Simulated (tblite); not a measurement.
C$_{3}$H$_{8}$S$_{2}$: molecular dynamics

The run: molecular dynamics of C$_{3}$H$_{8}$S$_{2}$, SMILES CSCCS. Method and program: GFN2-xTB Langevin dynamics, gas phase (tblite 0.8.0).

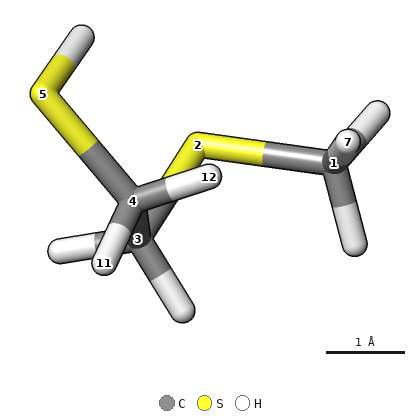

Fig. 1: The input geometry (stick view, seen at a tilt; atoms are numbered from 1 in the order of the input). Bond lengths as drawn: C–C 1.52 Å, C–H 1.08 to 1.09 Å, C–S 1.81 to 1.83 Å and H–S 1.33 Å.

### The input
```
{"job": {"kind": "md", "xc": "GFN2-xTB", "basis": "xTB", "temperature": 400, "steps": 2000, "every": 50}, "charge": 0, "multiplicity": 1}
C      1.896233     0.589700     0.396700
S      0.631818     1.049772    -0.820734
C     -0.322917    -0.503869    -0.895610
C     -1.244895    -0.696505     0.292493
S     -2.627100     0.497058     0.295930
H      2.444321    -0.277028     0.037279
H      1.437218     0.385239     1.359705
H      2.562949     1.441390     0.481809
H      0.390560    -1.326147    -0.967214
H     -0.899768    -0.445785    -1.818225
H     -1.712617    -1.680420     0.250081
H     -0.709300    -0.600350     1.237755
H     -1.850889     1.567430     0.132303
```

The first line tells a small driver script what to run in tblite; the rest is the geometry in Å.

Machine: 1 CPU thread, shared host.

Launched with:
```bash
OMP_NUM_THREADS=1 python <driver script> task.json out
```

### What the program printed
```
t/fs     T/K      E/eV
    0.0   333.4   -462.00585
   25.0   241.9   -461.63184
   50.0   289.1   -461.54585
   75.0   374.7   -461.51999
  100.0   264.5   -461.40557
  125.0   306.8   -461.36722
  150.0   252.0   -461.33960
  175.0   397.6   -461.54916
  200.0   376.6   -461.47701
  225.0   277.8   -461.51367
  250.0   247.4   -461.45580
  275.0   357.5   -461.55145
  300.0   346.9   -461.40395
  325.0   238.6   -461.35073
  350.0   432.1   -461.54263
  375.0   464.2   -461.52153
  400.0   435.2   -461.31594
  425.0   615.6   -461.47957
  450.0   654.4   -461.30439
  475.0   414.6   -461.19829
  500.0   437.8   -461.08817
  525.0   460.2   -461.23104
  550.0   559.5   -461.31544
  575.0   494.4   -461.22418
  600.0   388.0   -461.11421
  625.0   443.6   -461.18646
  650.0   509.4   -461.34333
  675.0   463.6   -461.34218
  700.0   347.7   -461.23430
  725.0   598.0   -461.50190
  750.0   350.4   -461.23354
  775.0   489.7   -461.37220
  800.0   394.4   -461.28299
  825.0   383.4   -461.24003
  850.0   614.0   -461.46837
  875.0   427.2   -461.29613
  900.0   386.6   -461.21906
  925.0   528.9   -461.20927
  950.0   360.7   -460.96678
  975.0   436.9   -461.27938
 1000.0   397.3   -461.02226
```

### Trajectory as extended XYZ (Å, eV, eV/Å), 16 of the 41 frames kept, from step=0 to step=40
```
13
Properties=species:S:1:pos:R:3:forces:R:3 step=0 time_fs=0.0 energy=-462.00585 temperature=333.4
C     1.8962    0.5897    0.3967    0.0027   0.0037  -0.0014
S     0.6318    1.0498   -0.8207   -0.0029   0.0015  -0.0016
C    -0.3229   -0.5039   -0.8956    0.0013   0.0023  -0.0012
C    -1.2449   -0.6965    0.2925   -0.0004  -0.0001   0.0000
S    -2.6271    0.4971    0.2959    0.0019   0.0013   0.0002
H     2.4443   -0.2770    0.0373   -0.0028   0.0002   0.0058
H     1.4372    0.3852    1.3597    0.0027  -0.0004  -0.0082
H     2.5629    1.4414    0.4818   -0.0015  -0.0036   0.0020
H     0.3906   -1.3261   -0.9672   -0.0002  -0.0012   0.0002
H    -0.8998   -0.4458   -1.8182    0.0043   0.0021  -0.0036
H    -1.7126   -1.6804    0.2501   -0.0027  -0.0008   0.0048
H    -0.7093   -0.6004    1.2378   -0.0013  -0.0021   0.0018
H    -1.8509    1.5674    0.1323   -0.0011  -0.0031   0.0012
13
Properties=species:S:1:pos:R:3:forces:R:3 step=3 time_fs=75.0 energy=-461.51999 temperature=374.7
C     1.7809    0.4160    0.4578    0.1720   0.3496   0.1883
S     0.5993    1.0709   -0.7342   -0.3882   0.6641  -0.5605
C    -0.4553   -0.4081   -0.8778    0.2532   0.6908   0.5686
C    -1.3805   -0.4741    0.3517    1.2027   0.7863  -0.7922
S    -2.8570    0.6011    0.3009    0.9232   1.0246  -0.1081
H     2.3652   -0.3499   -0.0282    0.3049  -0.2024  -0.1644
H     1.2310   -0.0692    1.2987    0.7486   0.9169  -0.2851
H     2.4336    1.3084    0.6409   -0.6697  -1.0529   0.5227
H     0.3257   -1.1458   -0.9183   -0.0644  -0.9634   0.4233
H    -0.9580   -0.4803   -1.8200   -0.5045   0.4846  -0.4225
H    -1.7158   -1.4730    0.3403   -0.6808  -1.0848   0.6760
H    -0.7529   -0.1941    1.2141   -0.6835  -0.3690  -0.0263
H    -2.1606    1.8320    0.2805   -0.6134  -1.2443  -0.0197
13
Properties=species:S:1:pos:R:3:forces:R:3 step=5 time_fs=125.0 energy=-461.36722 temperature=306.8
C     1.9717    0.3940    0.5091   -0.3515  -1.4589  -1.8047
S     0.6575    0.9952   -0.6444   -0.5517  -0.4413   0.3852
C    -0.6415   -0.3603   -0.7612    0.4168   1.5615  -2.5353
C    -1.6043   -0.5604    0.3781    0.0645  -1.7339  -2.1738
S    -2.8634    0.7186    0.2616   -0.5725  -0.0995   0.3771
H     2.4475   -0.5473    0.0893   -0.2256   1.3269   0.1425
H     1.5594    0.0901    1.4343   -0.3830   0.2884   0.9746
H     2.5863    1.2683    0.5029    0.6196  -0.0235   0.4055
H    -0.0553   -1.2034   -1.1273   -0.2656  -0.2901   0.4850
H    -1.2479    0.0168   -1.7007    1.0299  -0.6715   1.5584
H    -2.0139   -1.5862    0.0714   -0.1284   1.2605   1.0759
H    -1.1002   -0.5831    1.3051    0.2075  -0.0646   1.1135
H    -1.9662    1.6559    0.0377    0.1400   0.3460  -0.0039
13
Properties=species:S:1:pos:R:3:forces:R:3 step=8 time_fs=200.0 energy=-461.47701 temperature=376.6
C     1.6188    0.1595    0.5188   -0.9015   1.3177   1.2493
S     0.5090    1.0417   -0.6509    0.1119  -0.3088   0.5005
C    -0.7415   -0.3256   -0.8256    3.6269  -1.2704   2.2325
C    -1.5217   -0.5151    0.4716    1.1945   2.6166  -0.5816
S    -2.7537    0.8334    0.4252    0.1461   0.8323   0.3812
H     1.9875   -0.6637   -0.0033    0.5287  -1.3556  -0.4887
H     1.0618   -0.0900    1.4472    0.2317  -0.1267  -0.7643
H     2.4316    0.7885    0.8634    0.0402   0.3080  -0.4041
H    -0.0873   -1.2099   -1.1051   -0.8222   0.5750   0.4228
H    -1.2639   -0.0415   -1.6467   -1.9367   0.6338  -2.0515
H    -2.0885   -1.3557    0.3795   -1.3494  -2.4730   0.1754
H    -0.9379   -0.4424    1.4147   -0.3446  -0.2157  -0.7727
H    -1.8236    1.8303    0.2577   -0.5257  -0.5333   0.1011
13
Properties=species:S:1:pos:R:3:forces:R:3 step=11 time_fs=275.0 energy=-461.55145 temperature=357.5
C     1.7026    0.1609    0.3525    0.1916  -0.9386   1.3753
S     0.3792    0.9573   -0.4800   -1.5135   0.3160  -0.9972
C    -0.8790   -0.4053   -0.7678   -0.0231   1.2541  -0.0989
C    -1.7492   -0.5905    0.4400   -2.0637  -0.4921  -0.0450
S    -2.9588    0.8010    0.6990    1.0602   0.3143  -0.3226
H     1.8776   -0.7941   -0.1163   -0.1348  -0.5910   0.0754
H     1.4588    0.0246    1.4700    0.7678   0.3726  -1.5880
H     2.5827    0.7317    0.0834    0.1139   0.3638   0.7442
H    -0.3879   -1.3081   -0.9604    1.2269  -1.3472  -0.0696
H    -1.3708   -0.1867   -1.7389   -0.1930   0.3945   0.8965
H    -2.4983   -1.4234    0.2808    0.9884   0.4122   0.0860
H    -1.2205   -0.7835    1.3799    0.0778   0.2041  -0.3667
H    -2.0686    1.7278    0.2450   -0.4986  -0.2627   0.3105
13
Properties=species:S:1:pos:R:3:forces:R:3 step=13 time_fs=325.0 energy=-461.35073 temperature=238.6
C     1.5819    0.1383    0.4242    1.2930  -1.3456  -0.5417
S     0.4052    0.9456   -0.5874   -1.4416   0.0650  -0.5270
C    -0.9388   -0.3051   -0.6954    0.5031  -2.5771   1.1060
C    -1.9491   -0.6533    0.4822    1.5015   1.8603  -0.6196
S    -3.1927    0.6527    0.9289   -0.1331  -0.4957   0.5134
H     1.7895   -0.9132    0.0858   -0.5530   0.7755   0.4864
H     1.3023    0.2438    1.4380   -0.2230  -0.3552   1.0373
H     2.5119    0.6555    0.2696    0.4545   0.4008   0.0141
H    -0.4530   -1.3548   -0.9882   -0.6832   2.0075   0.5958
H    -1.4479    0.0367   -1.5498   -0.9432   0.2814  -0.9233
H    -2.5257   -1.5025    0.2211   -0.4027  -0.7546  -0.4257
H    -1.4421   -0.8375    1.4297    0.2073  -0.0238  -0.1551
H    -3.0100    1.6109    0.0602    0.4204   0.1616  -0.5607
13
Properties=species:S:1:pos:R:3:forces:R:3 step=16 time_fs=400.0 energy=-461.31594 temperature=435.2
C     1.3968   -0.0305    0.5887   -1.6313  -0.6400   0.4958
S     0.2372    0.9195   -0.5449    0.4750  -0.7837   0.7930
C    -1.1362   -0.2756   -0.4703   -1.9430   2.4633   1.4446
C    -1.8412   -0.4420    0.8983    1.6460   2.1061   0.3300
S    -3.3631    0.5446    0.9891   -1.1066  -0.5126   0.6278
H     1.6124   -1.0749    0.2954   -0.0256   0.8392  -0.4660
H     0.8981   -0.1280    1.5745    0.0955   0.2592  -0.4974
H     2.2513    0.5697    0.7396    0.8808   0.4127  -0.2199
H    -0.7714   -1.1257   -0.8519    1.6099  -3.4338  -0.8406
H    -1.9381   -0.0360   -1.1786    0.2385   0.6827  -0.0561
H    -2.1381   -1.4299    1.0674   -0.5536  -1.4690   0.0386
H    -1.2363   -0.1411    1.8207   -0.3583  -0.2000  -1.3255
H    -3.1619    1.6266    0.2802    0.6727   0.2758  -0.3242
13
Properties=species:S:1:pos:R:3:forces:R:3 step=19 time_fs=475.0 energy=-461.19829 temperature=414.6
C     1.5611    0.0068    0.7995   -0.2232   3.5176   0.6526
S     0.2274    0.6669   -0.2409    0.2623   0.0818   0.0266
C    -0.9804   -0.6167    0.0024   -0.1075  -3.3663  -2.3168
C    -1.9874   -0.4743    1.1005   -0.0380  -1.6948   0.8708
S    -3.3802    0.5931    0.6455   -0.4040   0.1704   0.0376
H     2.1537   -0.6974    0.3477    1.0880  -1.5566  -1.1410
H     1.1393   -0.3098    1.7145   -0.3092  -0.4163   0.8849
H     2.1494    0.9567    0.9893   -0.2544  -1.1747  -0.0247
H    -0.4741   -1.6899    0.1186   -0.4374   2.1251   0.0194
H    -1.4259   -0.7501   -1.0385   -0.0838   0.3660   1.1808
H    -2.3084   -1.5317    1.4706    0.0049   1.5920  -0.7928
H    -1.4189   -0.0705    1.9091   -0.0152   0.6691   0.9153
H    -3.9804    0.8452    1.8422    0.5176  -0.3134  -0.3126
13
Properties=species:S:1:pos:R:3:forces:R:3 step=21 time_fs=525.0 energy=-461.23104 temperature=460.2
C     1.5531    0.1789    0.9012    1.8807   0.2269  -1.4401
S     0.2443    0.4764   -0.2825    0.2093   2.0007  -1.3162
C    -0.9743   -0.7341    0.0512    0.0412  -1.3695   1.5211
C    -1.9958   -0.2987    1.0960    1.2568   1.2343   1.8414
S    -3.3541    0.6439    0.4001   -0.1481   1.0838  -1.2967
H     2.3617   -0.3024    0.2516   -0.9092  -0.0394   1.4187
H     1.1201   -0.3636    1.6978    0.2036  -0.7106   0.6858
H     2.0207    1.1168    1.2384   -0.5967  -0.2131  -0.0298
H    -0.4158   -1.6836    0.2623   -0.6150   0.5762   0.4469
H    -1.5161   -0.9420   -0.8272   -0.5677   0.0076  -1.3689
H    -2.4875   -1.0980    1.5675   -0.2818  -1.4263   0.5890
H    -1.5534    0.3553    1.9646   -0.3066  -1.0102  -1.5303
H    -4.3589    0.2795    1.1576   -0.1666  -0.3603   0.4791
13
Properties=species:S:1:pos:R:3:forces:R:3 step=24 time_fs=600.0 energy=-461.11421 temperature=388.0
C     1.4064    0.0311    1.0610   -0.7024  -0.8917  -1.7267
S     0.2847    0.2789   -0.4472    0.2954  -0.4864   1.1801
C    -1.1212   -0.7673    0.1148    1.0059   0.0423   2.9708
C    -2.0329    0.0614    1.0588   -1.9968  -0.4024  -1.1707
S    -3.5051    0.6445   -0.0282    1.0467  -2.0944  -0.3305
H     1.8018   -0.9889    0.8725    0.1215   0.8451   0.4196
H     0.8211    0.0618    1.9602   -0.1152   0.1866   0.1716
H     2.1162    0.8279    0.9633    0.3991  -0.0105   0.2293
H    -0.7915   -1.5946    0.8440    0.2025   0.7572  -1.5035
H    -1.5098   -1.1775   -0.7938   -0.5822  -0.1120  -0.0771
H    -2.4748   -0.4932    1.9309    0.4011   0.1365  -0.9949
H    -1.6539    0.9859    1.4514    0.6182   0.2264  -0.1392
H    -3.3387   -0.5639   -0.8493   -0.6938   1.8034   0.9712
13
Properties=species:S:1:pos:R:3:forces:R:3 step=27 time_fs=675.0 energy=-461.34218 temperature=463.6
C     1.3086   -0.0163    1.2005   -1.5133   1.4357   0.7108
S     0.3336    0.1638   -0.3562    0.1483   0.5687   0.1572
C    -1.2607   -0.5255    0.1585   -1.1340   0.9149  -1.3278
C    -2.3146    0.4130    0.8083    0.1575  -0.6972   0.1934
S    -3.5572    0.7077   -0.4699    0.6047   2.1093  -0.8443
H     1.3802   -1.0524    1.4276    0.3381  -0.7201   0.0698
H     0.7210    0.4811    2.0914    1.3109  -0.5519  -1.7199
H     2.2631    0.4527    0.9448   -0.3578  -0.1493   0.5230
H    -0.9395   -1.2891    0.7662    0.2541  -1.8198   1.7062
H    -1.7378   -0.9947   -0.7473    0.5701   0.4864   0.6735
H    -2.9500   -0.1062    1.5713    1.0032   0.2676  -0.2369
H    -1.8867    1.3561    1.2051   -0.3456  -0.6328  -0.2436
H    -2.7925    1.7689   -1.0453   -1.0364  -1.2114   0.3385
13
Properties=species:S:1:pos:R:3:forces:R:3 step=29 time_fs=725.0 energy=-461.50190 temperature=598.0
C     1.4638    0.1143    1.0450    0.1592  -1.8676  -2.1138
S     0.2532    0.2111   -0.3475   -0.4471  -0.3678   0.2436
C    -1.2764   -0.6506    0.3123    0.9924  -0.0595  -0.1141
C    -2.3740    0.3716    0.5845   -0.1645  -0.1618   0.1617
S    -3.5014    0.8591   -0.7898    0.1060  -0.3677  -0.3727
H     1.8226   -0.9524    1.1372   -0.3012   1.2693   0.0000
H     1.1233    0.5281    1.9225   -1.0604   0.5296   1.8273
H     2.1965    0.7759    0.6485    1.0077   0.1388  -0.1881
H    -0.8543   -1.1735    1.1816   -0.5123   0.5559   0.3325
H    -1.5421   -1.4991   -0.3324   -0.2248   0.6764  -0.3748
H    -3.0337   -0.0310    1.3740    0.1418   0.3587  -0.3453
H    -2.0004    1.3650    0.8342    0.4036  -0.3858   0.5594
H    -2.6446    1.5878   -1.5415   -0.1005  -0.3185   0.3842
13
Properties=species:S:1:pos:R:3:forces:R:3 step=32 time_fs=800.0 energy=-461.28299 temperature=394.4
C     1.3220    0.0083    0.8312   -0.5975   0.1369  -1.0045
S    -0.0225    0.1830   -0.3821    1.1961   0.8172  -1.2226
C    -1.2867   -0.5833    0.5324   -1.2086  -1.6170   2.4444
C    -2.5105    0.3844    0.6294    0.2731  -1.6027   0.8816
S    -3.1810    0.5418   -1.0387    0.4076   1.1763  -0.5329
H     1.2366   -1.0156    1.1269    0.5358  -0.3020   0.4989
H     1.1576    0.7494    1.5714   -0.0860   0.2716   0.9543
H     2.2035    0.2579    0.2859    0.7334  -0.1847  -0.1786
H    -0.9161   -0.7893    1.5783   -0.2190   0.5834  -0.6005
H    -1.4100   -1.6542    0.1825   -0.7471   1.2708  -0.2494
H    -3.2686    0.0479    1.4236    0.7931   0.2416  -1.4619
H    -2.1204    1.3420    0.9436   -0.0219   0.2676   0.0565
H    -2.1871    1.4641   -1.4742   -1.0591  -1.0591   0.4147
13
Properties=species:S:1:pos:R:3:forces:R:3 step=35 time_fs=875.0 energy=-461.29613 temperature=427.2
C     1.5088   -0.0849    0.7599   -1.3119   0.0739   1.8025
S    -0.0386    0.1686   -0.1759   -0.6508   0.1828   0.0071
C    -1.4386   -0.3633    1.0158    1.2827   2.0729  -0.5534
C    -2.7963    0.2701    0.7399    1.2324  -0.1672  -0.1921
S    -3.3782    0.2286   -1.0493   -1.9318  -0.4466   2.1019
H     1.8745   -1.0631    0.5249    0.3997  -0.3279  -0.1870
H     1.2186   -0.0827    1.8768    0.6611   0.2647  -1.5887
H     2.1864    0.7194    0.4900   -0.0835  -0.1862   0.1603
H    -1.0350    0.0197    1.9676   -0.4016  -0.5516  -0.1448
H    -1.4739   -1.3937    0.9085    0.0201  -1.8425   0.1379
H    -3.4616   -0.3098    1.3535   -0.8113  -0.2988  -0.2335
H    -2.7428    1.2426    1.2045   -0.3830   0.7613  -0.6629
H    -2.3274    0.4665   -1.6900    1.9778   0.4652  -0.6474
13
Properties=species:S:1:pos:R:3:forces:R:3 step=37 time_fs=925.0 energy=-461.20927 temperature=528.9
C     1.2579   -0.0627    0.7724   -0.3100  -2.2712  -0.2160
S    -0.2317    0.1129   -0.2491    0.8779   0.9004  -0.3610
C    -1.3656   -0.5180    0.9622   -2.1514  -1.3276  -1.1454
C    -2.7852    0.1421    0.7647    1.7636  -0.4965   1.6614
S    -3.4568   -0.0104   -0.8867    0.2508   1.1883  -0.6579
H     1.2670   -1.1444    1.1602    0.2193   1.3952  -0.6734
H     1.2974    0.5797    1.6094   -0.1822   0.8294   0.6449
H     2.0580    0.1283    0.0888    0.5768  -0.0736  -0.0971
H    -1.0175   -0.2338    1.9469    0.0585  -0.6776   0.1328
H    -1.4719   -1.5864    0.6466    0.2875   0.3995   1.2083
H    -3.4797   -0.2923    1.5134    0.2132   0.1575  -0.6584
H    -2.4478    1.1022    1.1193   -1.2026   1.1349  -0.4989
H    -2.9211    1.1600   -1.4645   -0.4015  -1.1586   0.6607
13
Properties=species:S:1:pos:R:3:forces:R:3 step=40 time_fs=1000.0 energy=-461.02226 temperature=397.3
C     1.3373   -0.1668    0.5703   -0.5318  -1.5107   0.3022
S    -0.3099    0.0032   -0.2940    0.5576  -0.2648   0.8490
C    -1.4501   -0.7373    1.0137   -0.1118   3.3407   0.0651
C    -2.8228   -0.0201    0.8768    0.4044   0.6038  -1.9562
S    -3.5847   -0.0895   -0.8917    0.8561  -2.1479   0.1928
H     1.0665   -0.7634    1.4774    0.5579   0.4530  -0.7148
H     1.7265    0.7882    0.8809    0.0229   0.2026  -0.2139
H     2.0735   -0.7570   -0.0410   -0.8785   0.7629   0.4658
H    -0.9932   -0.5983    2.0304   -0.5355   0.1566  -0.8995
H    -1.5638   -1.7455    0.8144   -0.2428  -1.8728  -0.4700
H    -3.5548   -0.5440    1.3927   -1.1455  -0.9504   1.2774
H    -3.0141    1.0495    0.9553    1.1609  -0.0750   0.8695
H    -3.9933    1.1011   -1.1352   -0.1139   1.3020   0.2327
```

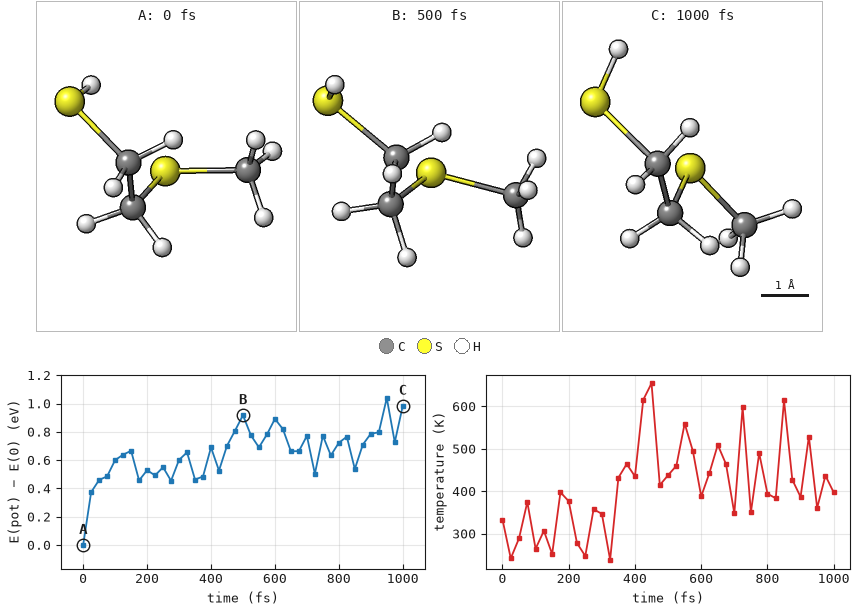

Fig. 2: Frames of the molecular dynamics (ball-and-stick, seen at a tilt) above the curves, on which the letters mark them. The trajectory kept here has 41 frames over 1000 fs. The temperature starts at 333 K, ranges from 239 to 654 K and averages 451 K over the second half. The potential energy ends 0.984 eV above its first value. After an unweighted best fit of the last frame on the first, the root-mean-square displacement is 0.91 Å, and H13 has moved furthest (1.67 Å).

### Key numbers

| quantity | value |
| --- | --- |
| outcome | finished |
| mean temperature over the second half | 451 K |
| trajectory | 41 frames kept, 1000 fs |
| wall time | 31 s |
| peak memory | 0.18 GiB |

Hardware: one thread of Intel Xeon at 2.5 GHz. The machine was shared with other jobs.
